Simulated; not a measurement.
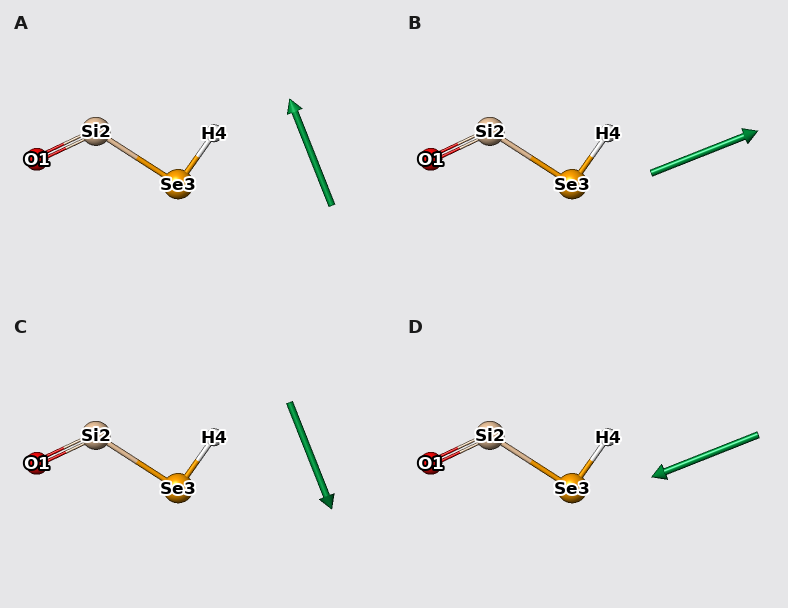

The same molecule four times, each with an arrow. State: neutral, doublet. Computed geometry: PBE0-D4/def2-TZVP optimisation. No frequency run is at hand to confirm it as a minimum. Properties computed with UKS PBE0-D4/def2-TZVP.

> Which arrow points along the dipole moment, from the negative to the positive end?

B. The dipole moment is 3.87 D; it points from the side of O1 to the side of H4 (the outermost atoms at the two ends).

The PBE0-D4/def2-TZVP relaxation behind this (4 atoms in its input) took 27 s of wall time on 2 threads of Intel Xeon Platinum 8259CL. The host was shared with other jobs. The program was a development build.
